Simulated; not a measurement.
C2H11AlGe2

```xyz
16

C    -2.4520   -1.6333   -1.3858
C     0.3914    0.1256   -0.7820
Al   -1.4795    0.0616   -1.3535
Ge    0.6007   -0.4615    1.0755
Ge    1.5466   -0.9319   -1.9592
H    -1.8390   -2.4907   -1.0658
H    -3.3396   -1.5906   -0.7307
H    -2.8326   -1.8504   -2.3992
H    -2.1931    1.4178   -1.7926
H     0.7423    1.1718   -0.8350
H     0.2143   -1.9492    1.2005
H     2.0563   -0.2862    1.5562
H    -0.3224    0.3546    2.0087
H     3.0312   -0.7824   -1.5660
H     1.3840   -0.4779   -3.4275
H     1.1599   -2.4222   -1.8713
```

Geometry: PBE0-D3(BJ)/def2-SVP.

Method: isolated molecule in a Gaussian basis; Kohn-Sham density functional theory, functional PBE0.

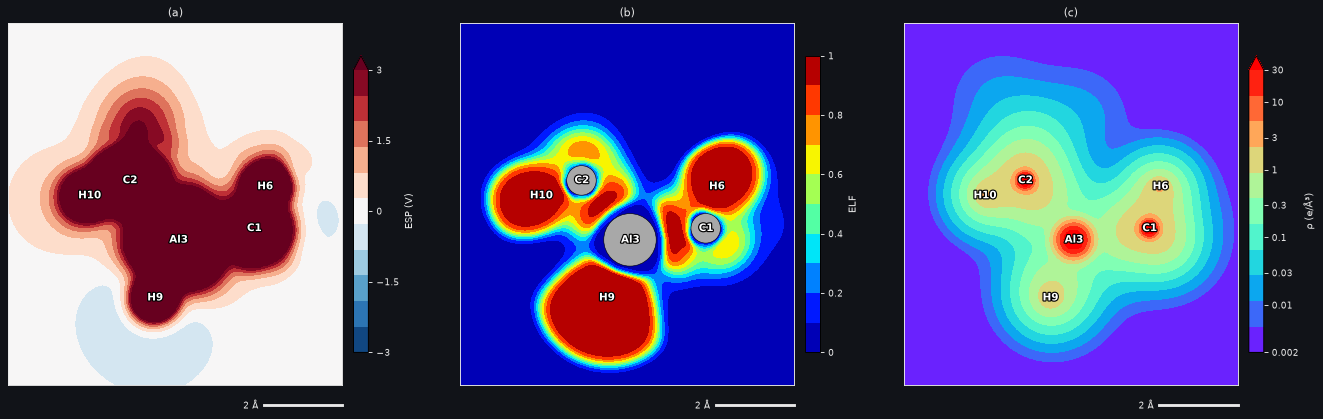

Figure 1. (a) electrostatic potential; (b) electron localisation function; (c) total electron density on the plane of atoms C1, Al3 and C2. Grey discs cover the atomic cores in the ELF map.

Question: Interpret the plot.

Answer: The section cuts through C, Al and H sites.
C–Al (1.95 Å): the density is about 0.72 e/Å³ at the midpoint; the ELF peaks at about 0.95 between the atoms: a shared but strongly polarised pair.
C–H (1.10 Å): ρ at the midpoint is about 1.8 e/Å³; the ELF climbs to about 1 towards the hydrogen, as it does in any bond to H; a covalent bond by its length.
Al–H (1.59 Å): ρ is about 0.52 e/Å³ halfway; the ELF climbs to about 1 towards the hydrogen.
In this plane, outside the dense part of the molecule, the potential is most negative (−0.5 V) near H9.

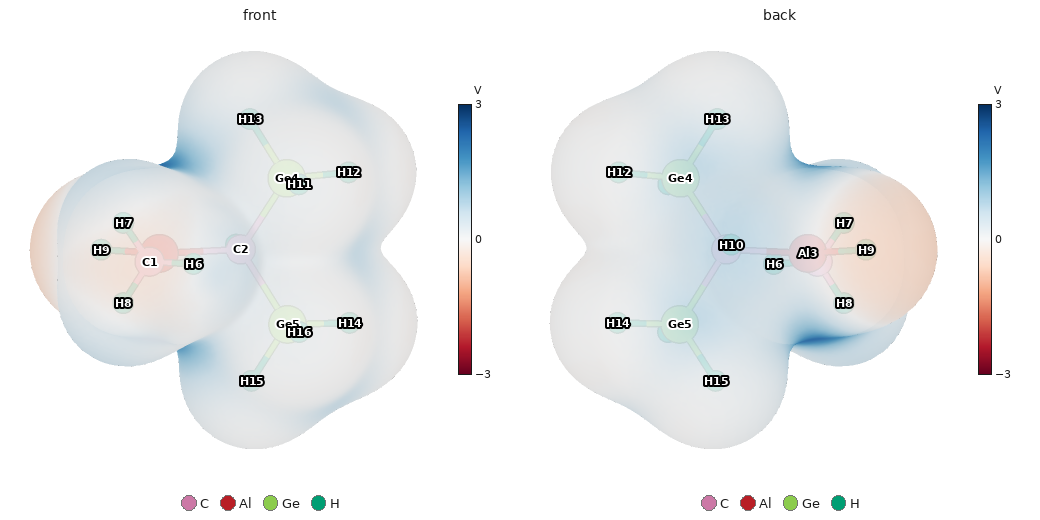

Figure 2. The electrostatic potential painted on the density surface at 0.001 e/bohr³, seen from the front and from behind; red is negative and blue positive.

Question: Which sites attract a positive test charge, and which a negative one?

Answer: A positive charge is drawn to the negative regions and a negative charge to the positive ones. The most negative region (about −0.5 V) lies over H9, the most positive (about +2.2 V) over Al3.

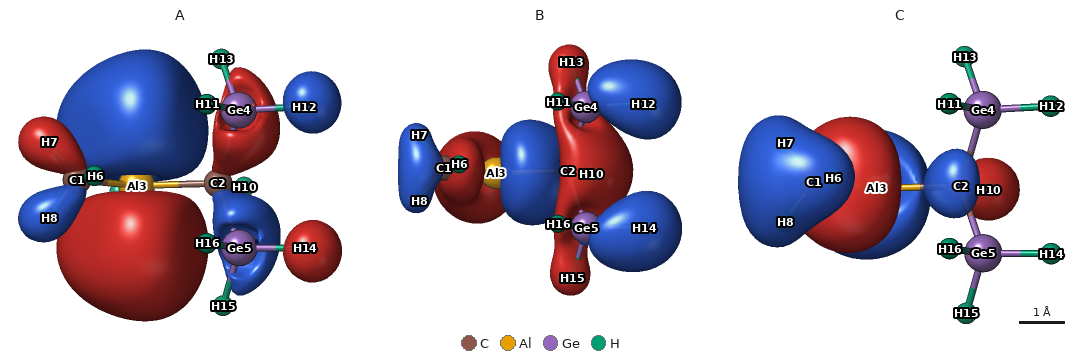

Figure 3. Three frontier orbitals at ±0.06 Å⁻³ᐟ² (blue and red are the two phases), in no order.

Question: Order the three orbitals by energy and name them.

Answer: C is the HOMO−1 (−8.05 eV). By Hirshfeld shares it lies mainly on C1 (about 35 %), Al3 (about 25 %) and H9 (about 20 %). B is the HOMO (−7.71 eV). By Hirshfeld shares it lies mainly on C2 (about 35 %), Al3 (about 15 %), H9 (about 10 %), Ge4 (about 10 %), Ge5 (about 10 %), H12 (about 5 %) and H14 (about 5 %). A is the LUMO (−1.19 eV). It lies mainly on Al3 (about 60 %), Ge4 (about 5 %) and Ge5 (about 5 %).

Question: What is the HOMO–LUMO gap?

Answer: 6.52 eV between the orbital energies.

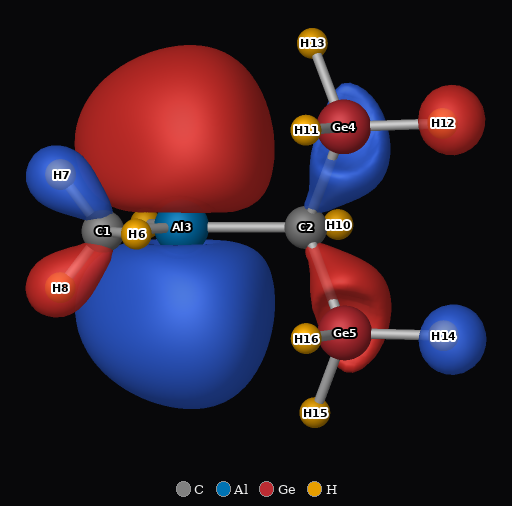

Figure 4. The LUMO at ±0.08 Å⁻³ᐟ² (red and blue are the two phases), seen across its widest extent.

Question: What is the character of this orbital?

Answer: It lies mainly on Al3 (about 60 %), Ge4 (about 5 %) and Ge5 (about 5 %). Its energy is −1.19 eV.

Time and hardware: the run behind this (16 atoms in its input) took 44 s of wall time on 2 threads of Intel Xeon at 2.5 GHz (Skylake/Cascade Lake). The command was `dft run input.yaml --threads 2 --pin off --max-ram 5220MiB --events-out events.jsonl --progress --plain --runs-dir runs`. The host was shared with other jobs. The program was a development build.
